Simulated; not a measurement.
# Calculations on BPH$_{4}$Cl$_{2}$

**1. Relaxation**

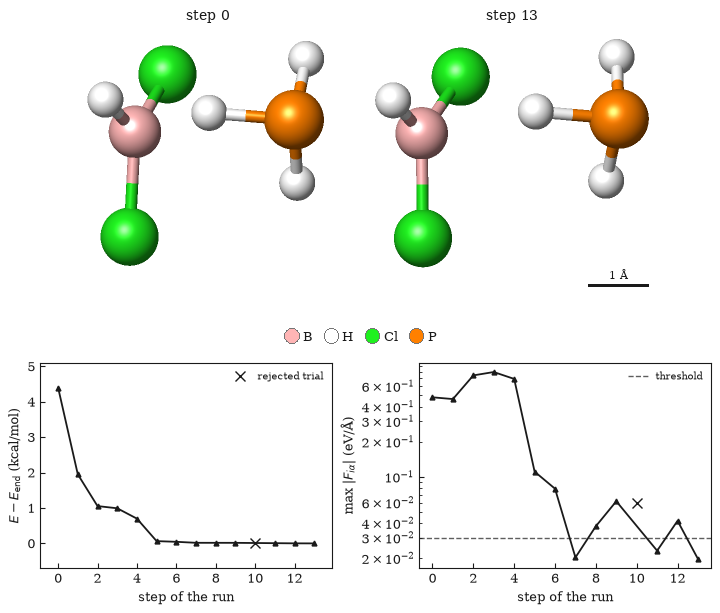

First and last geometry of a relaxation of BPH4Cl2, with the history of the run. A ball-and-stick model, seen at a tilt.

The run was meant to prepare an end point of a later path (reaction) calculation, from a guessed geometry; whether the relaxed structure still is that end point isn't judged here.

These are results of RKS B3LYP-D4/6-31G* in the program, not measurements.

The input:
```yaml
crystal:
  periodic: [false, false, false]
  atoms:
    - { symbol: B, position_ang: [-0.005518, 0.189429, 0.025142] }
    - { symbol: H, position_ang: [0.025425, 0.519929, 1.162757] }
    - { symbol: Cl, position_ang: [1.488539, 0.089913, -0.894567] }
    - { symbol: Cl, position_ang: [-1.555651, 0.093825, -0.799496] }
    - { symbol: P, position_ang: [0.09021, -2.722742, 1.156298] }
    - { symbol: H, position_ang: [-0.487991, -2.685772, -0.139287] }
    - { symbol: H, position_ang: [1.416805, -2.576084, 0.671699] }
    - { symbol: H, position_ang: [-0.074819, -1.330899, 1.389755] }
basis:
  gaussian: { orbitals: "6-31G*" }
hamiltonian:
  xc: b3lyp
  dispersion: d4
relax:
  f_tol: 0.03
  max_steps: 50
output:
  orbitals: {}
```

Command:
```bash
dft run input.yaml --threads 2 --pin off --max-ram 3072MiB --backend cpu --events-out ev --progress --plain --runs-dir out
```

> Read the history and describe the run.

It converged. The energy falls by 4.40 kcal/mol in 12 accepted moves (13 points after the start). The largest force component goes from 0.48 to 0.02 eV/Å. The line search rejected the trial step at point 10 of the run, counted from 0. The forces were under the threshold at step 7 (counted from 0), but the run went on from there. The atom that moves furthest after the best rigid fit is H8 (0.58 Å). Largest moves by element: H 0.58 Å, P 0.36 Å, B 0.36 Å, Cl 0.24 Å. Some distances before and after: B1–Cl3 1.757 → 1.750 Å, P5–H8 1.421 → 1.426 Å, P5–H6 1.419 → 1.424 Å. Cost: 27 s on 2 threads of Arm Neoverse V2, on a shared host, peak memory 0.16 GiB.

**2. Relaxation**

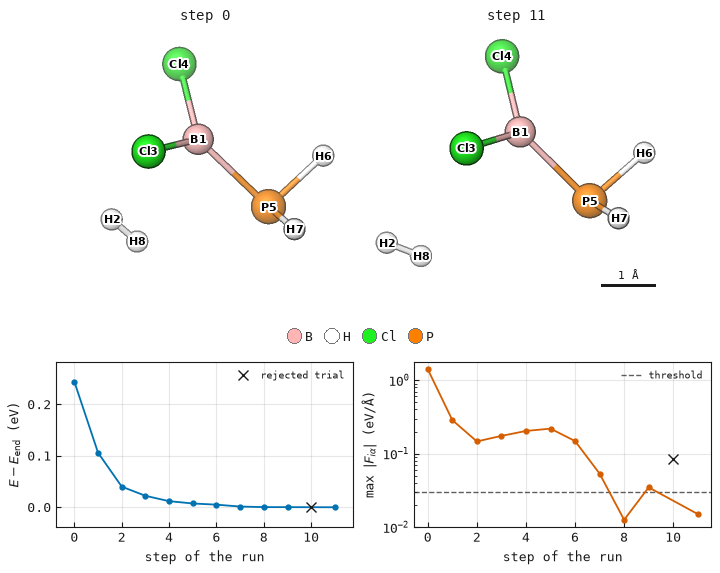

First and last geometry of a relaxation of BPH₄Cl₂, with the history of the run. A ball-and-stick model, seen face on.

The run was meant to prepare an end point of a later path (reaction) calculation, from a guessed geometry; whether the relaxed structure still is that end point isn't judged here.

The calculation used RKS B3LYP-D4/6-31G* in the program. Settings: no spin polarisation; force threshold 0.03 eV/Å; at most 50 steps.

Question: What do the curves and the structures tell?

Answer: It converged. The largest move after the best rigid fit is that of H2, 0.86 Å. By element the largest moves are H 0.86 Å, Cl 0.29 Å, B 0.27 Å, P 0.26 Å. Some distances before and after: H2–H8 0.708 → 0.743 Å, P5–H6 1.423 → 1.418 Å. Bond angles that change, for instance: B1–P5–H6 96.3° → 98.5°, Cl3–B1–P5 122.5° → 120.5°. The energy falls by 0.244 eV in 10 accepted moves (11 points after the start). The largest force component goes from 1.4 to 0.015 eV/Å. The line search rejected the trial step at point 10 of the run, counted from 0. The forces were under the threshold at step 8 (counted from 0), but the run went on from there. The run took 25 s on 2 threads of Arm Neoverse V2 (shared host), peak memory 0.17 GiB.

Limits of the set-up: the start holds two separate molecules, 2.4 Å apart at their closest, whose relative position is a soft coordinate.

**3. Path**

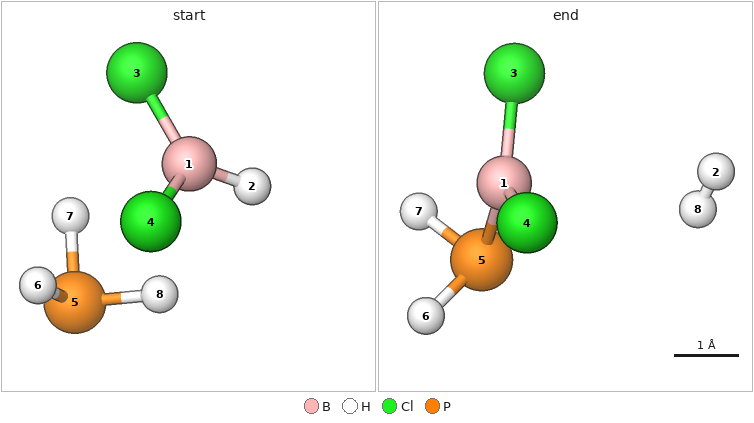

The two relaxed end points of a path for BPH4Cl2, made up at the start of BHCl₂ and PH3. The picture is a ball-and-stick view, seen from a free direction.

All numbers below come from RKS B3LYP-D4/6-31G* in the program.

Settings: 7 movable images; climbing image; force threshold 0.05 eV/Å; iteration limit 60.

Start:
```xyz
8

B    -0.0100    0.5141   -0.1200
H     0.0371    0.8233    1.0227
Cl    1.4766    0.3045   -1.0192
Cl   -1.5661    0.2961   -0.8914
P     0.1405   -3.0838    1.1804
H    -0.4711   -2.7795   -0.0686
H     1.4368   -2.6960    0.7358
H    -0.1469   -1.8011    1.7326
```

End:
```xyz
8

B     0.0915   -0.8252   -0.5796
H    -0.0408    0.8964    2.4942
Cl    1.5056    0.2164   -0.7148
Cl   -1.4541   -0.2498   -1.2000
P     0.1822   -2.4628    0.4085
H    -0.6348   -3.2603   -0.4326
H     1.4360   -2.9246   -0.0660
H    -0.1886    0.1876    2.6625
```

Predict the minimum-energy path and its barrier.

Answer. Forward barrier 1.67 eV, backward barrier 1.57 eV, with image 4 at the top; the reaction energy is +0.11 eV. Breaking: B1–H2 (1.18 → 1.30 at the top → 3.53 Å), P5–H8 (1.43 → 1.86 at the top → 3.50 Å). Forming: B1–P5 (3.83 → 2.20 at the top → 1.91 Å), H2–H8 (2.72 → 1.03 at the top → 0.74 Å). The band converged in 32 iterations. The largest component of the band force went from 5.1 to 0.034 eV/Å. The climbing image converged on the top of the path. Its vibrational analysis gives one imaginary mode (1012i cm⁻¹), as a transition state must have.

Energies of the converged images:

```tsv
image	path (Å)	E (eV)
0	0.00	0.000
1	0.55	0.022
2	1.09	0.185
3	1.64	0.803
4	2.19	1.675
5	2.91	0.871
6	3.64	0.312
7	4.36	0.146
8	5.08	0.106
```

The geometry at the top of the path:

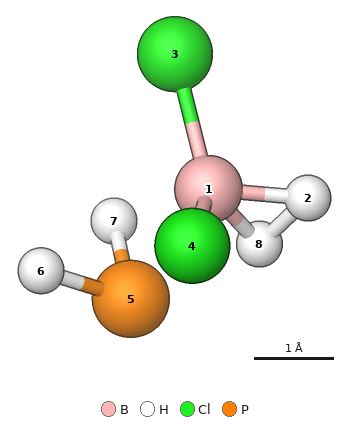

Limits of the set-up: the start holds two separate molecules, 2.7 Å apart at their closest, whose relative position is a soft coordinate.
